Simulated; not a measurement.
**H6OS2Si2: vertical energies of changing the electron count**

Aim: vertical energies of changing the electron count, for H6OS2Si2, run from a script. SMILES: O[SiH2][SiH2]SS.

Computed with an electronic-structure code through its Python package. Level of theory: PBE0/def2-SVPD.

### 1 The structure

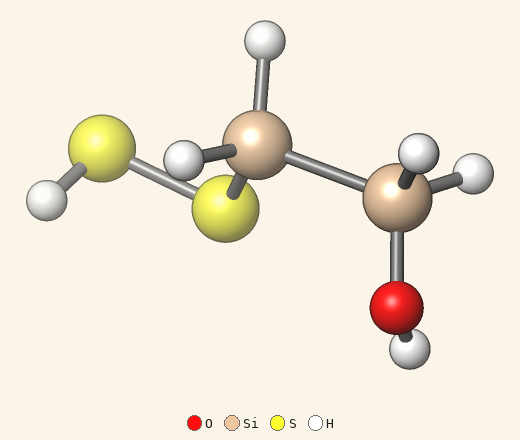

The structure that the script starts from, seen from a chosen angle (oxygen red, silicon light orange, sulfur yellow, hydrogen white).

No structure file is read: the coordinates are typed or built in the script.

### 2 The script

Contents of ip.py:

```python
"""Vertical ionisation energy and electron affinity of H6OS2Si2."""

import dft as az


def energy_of(molecule, charge=0, unpaired=0):
    calc = molecule.calculation().basis(gaussian="def2-SVPD").functional("pbe0")
    if charge:
        calc = calc.charge(charge)
    if unpaired:
        calc = calc.spin("collinear", total=unpaired)
    report = calc.run().report
    if report["published_state_doubts"]:
        print("  doubts:", report["published_state_doubts"])
    return report["free_energy_ev"]

molecule = (
    az.Crystal.molecule()
    .atom("O", (-1.1028, 2.0667, 0.9926))
    .atom("Si", (0.1746, 1.1854, 1.3627))
    .atom("Si", (0.6454, -0.3571, -0.3122))
    .atom("S", (-0.9891, -1.5643, -0.6849))
    .atom("S", (-0.2876, -2.8043, -2.156))
    .atom("H", (-2.0181, 1.7298, 1.1641))
    .atom("H", (1.3586, 2.0961, 1.5989))
    .atom("H", (-0.0942, 0.5046, 2.6278))
    .atom("H", (1.0562, 0.3396, -1.5273))
    .atom("H", (1.8033, -1.2386, 0.1485))
    .atom("H", (-0.4808, -2.0149, -3.1936))
)

# delta-SCF style differences, no relaxation
parent = energy_of(molecule, 0, 0)
cation = energy_of(molecule, 1, 1)
print(f"E(N)   = {parent:.5f} eV")
print(f"E(N-1) = {cation:.5f} eV  (1 unpaired)")
print(f"vertical ionisation energy {cation - parent:.3f} eV")
anion = energy_of(molecule, -1, 1)
print(f"E(N+1) = {anion:.5f} eV  (1 unpaired)")
print(f"vertical electron affinity {parent - anion:.3f} eV" + ("" if anion < parent else " (unbound in this basis)"))
print(f"fundamental gap IP - EA = {cation + anion - 2 * parent:.3f} eV")
```

### 3 What the engine is handed

The package turns the script's settings into the engine's input (first run):

```yaml
crystal:
  periodic: [false, false, false]
  atoms:
    - { symbol: O, position_ang: [-1.1028, 2.0667, 0.9926] }
    - { symbol: Si, position_ang: [0.1746, 1.1854, 1.3627] }
    - { symbol: Si, position_ang: [0.6454, -0.3571, -0.3122] }
    - { symbol: S, position_ang: [-0.9891, -1.5643, -0.6849] }
    - { symbol: S, position_ang: [-0.2876, -2.8043, -2.156] }
    - { symbol: H, position_ang: [-2.0181, 1.7298, 1.1641] }
    - { symbol: H, position_ang: [1.3586, 2.0961, 1.5989] }
    - { symbol: H, position_ang: [-0.0942, 0.5046, 2.6278] }
    - { symbol: H, position_ang: [1.0562, 0.3396, -1.5273] }
    - { symbol: H, position_ang: [1.8033, -1.2386, 0.1485] }
    - { symbol: H, position_ang: [-0.4808, -2.0149, -3.1936] }
basis:
  gaussian:
    orbitals: def2-SVPD
hamiltonian:
  xc: pbe0
```

### 4 Running it

Launch:

```console
$ python ip.py
```

What it wrote:

```text
E(N)   = -39542.81336 eV
E(N-1) = -39533.74259 eV  (1 unpaired)
vertical ionisation energy 9.071 eV
E(N+1) = -39542.98451 eV  (1 unpaired)
vertical electron affinity 0.171 eV
fundamental gap IP - EA = 8.900 eV
```

It took 80 s on 1 thread of Arm Neoverse V2, shared host; peak memory 0.75 GiB.

### 5 Inputs of later runs

The engine's inputs for the other runs:

Run 2, against run 1:

```diff
@@ -19,0 +20,4 @@
+magnetization:
+  spin_polarized: true
+  initial_magnetization: 1.0
+total_charge: 1.0
```

Run 3, against run 1:

```diff
@@ -19,0 +20,4 @@
+magnetization:
+  spin_polarized: true
+  initial_magnetization: 1.0
+total_charge: -1.0
```

### 6 What each run gave

From the records of these 3 runs:

| run | system | unpaired or total moment | energy (eV) | <S²> | SCF cycles | CPU time (s) |
| --- | --- | --- | --- | --- | --- | --- |
| 1 | H6OS2Si2 | not set | -39542.8134 | 0.00 | 15 | 9.6 |
| 2 | H6OS2Si2, charge +1 | 1 | -39533.7426 | 0.76 | 37 | 38 |
| 3 | H6OS2Si2, charge -1 | 1 | -39542.9845 | 0.75 | 26 | 32 |

Totals carry meaning only in balanced differences at one level of theory.

### 7 Outcome

| quantity | value |
| --- | --- |
| vertical ionisation energy | 9.071 eV |
| vertical electron affinity | 0.171 eV |
| runs compared | 3 |

What this shows: The ionisation energy is a difference of two total energies at the neutral geometry. The anion lies below the neutral molecule at this geometry. At this unrelaxed geometry removing an electron costs 9.07 eV and adding one releases 0.17 eV. The geometry is a force-field or estimated start, not a minimum of this method, and the basis set is short of its limit. All parts are taken at fixed geometry, without zero-point energy. At an unrelaxed start these energies can be a whole eV from those at the minimum, and a small affinity can change sign.
